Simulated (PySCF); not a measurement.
**C4H9BCl2Si (SMILES C/C=C(/C[SiH3])B(Cl)Cl): density, localisation and related maps**

```xyz
17

C    -1.6099   -1.8405   -0.6173
C    -0.4723   -0.8871   -0.7332
C    -0.3327    0.3203   -0.1510
C     0.9568    1.0629   -0.3849
Si    2.2632    0.5894    0.9254
B    -1.3772    1.0025    0.7698
Cl   -0.9519    2.4261    1.6607
Cl   -3.0080    0.4669    0.9465
H    -1.9922   -1.8925    0.3987
H    -2.4339   -1.5209   -1.2565
H    -1.3024   -2.8340   -0.9338
H     0.3376   -1.2260   -1.3702
H     0.7876    2.1380   -0.3552
H     1.3468    0.8240   -1.3747
H     1.7682    0.8612    2.2723
H     2.5386   -0.8439    0.7893
H     3.4748    1.3657    0.6563
```

Geometry: GFN2-xTB.

Method: CAM-B3LYP/def2-SVPD, SCF density, gas phase (PySCF).

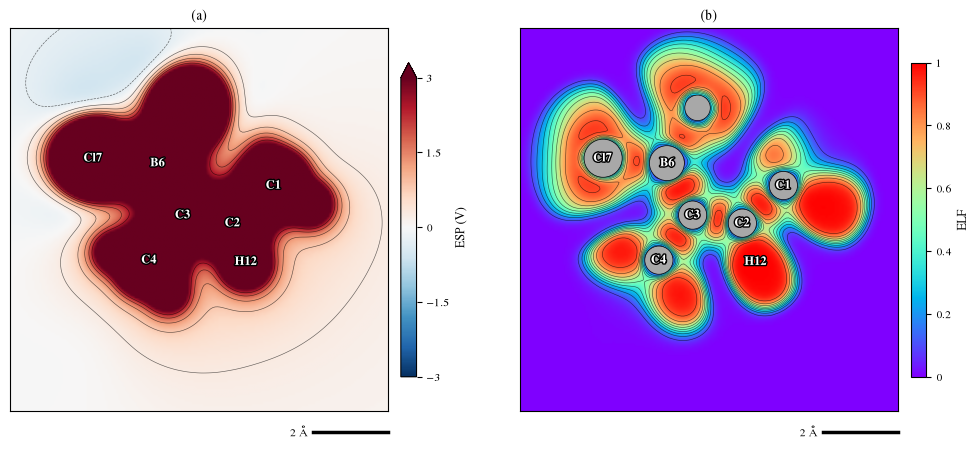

Figure 1. (a) molecular electrostatic potential; (b) ELF on the plane of atoms C3, C2 and H12. Grey discs cover the atomic cores in the ELF map.

**What does the map show?**

Atoms in the plane: C, B, Cl and H.
C–C (1.35 Å): the ELF peaks at about 0.95 between the atoms; a covalent bond.
C–B (1.55 Å): the ELF peaks at about 1 between the atoms; a shared electron pair.
B–Cl (1.73 Å): the ELF peaks at about 0.90 between the atoms (a polar covalent bond).
C–H (1.08 Å): the ELF climbs to about 1 towards the hydrogen, as it does in any bond to H: a covalent bond by its length.
C–C (1.49 Å): the ELF peaks at about 0.95 between the atoms (a shared electron pair).
The ELF also peaks beside Cl7 and Cl8, away from the bonds: lone-pair regions.
In this plane, outside the dense part of the molecule, the potential is most negative (−0.6 V) near Cl7.

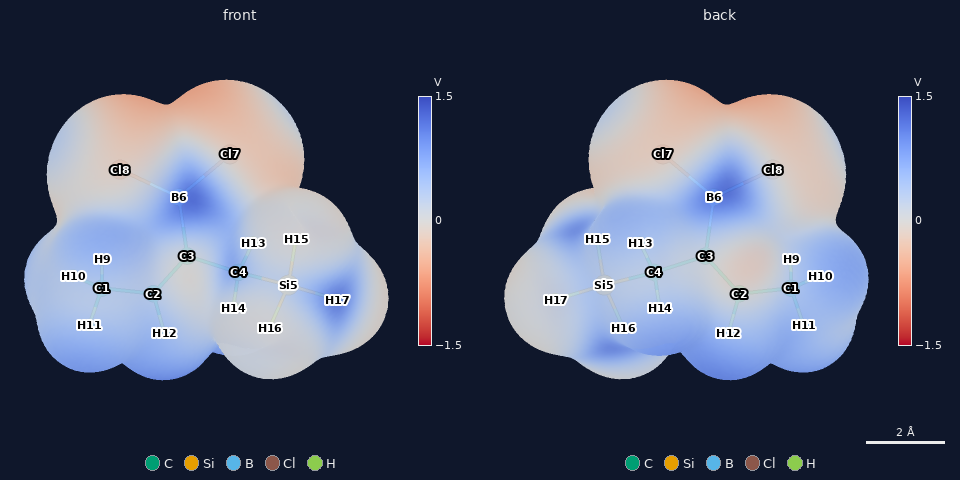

Figure 2. The molecular electrostatic potential painted on the density surface at 0.002 e/bohr³, seen from the front and from behind; red is negative and blue positive.

**Describe the electrostatic potential map.**

The most negative region (about −0.6 V) lies over Cl7 and Cl8, the most positive (about +1.1 V) over Si5 and B6. Cl8 shows a σ-hole: about +0.3 V at the tip opposite its bond, against about −0.2 V on its flanks.

**How polar is the molecule by this calculation?**

Its dipole moment is 2.00 D.

Timing: the TDDFT CAM-B3LYP/def2-SVPD run behind this (17 atoms in its input) took 1.8 min (wall time) on one thread of Intel Xeon at 2.7 GHz, with a peak memory of 1.2 GiB. The host was shared with other jobs, which can slow a run.
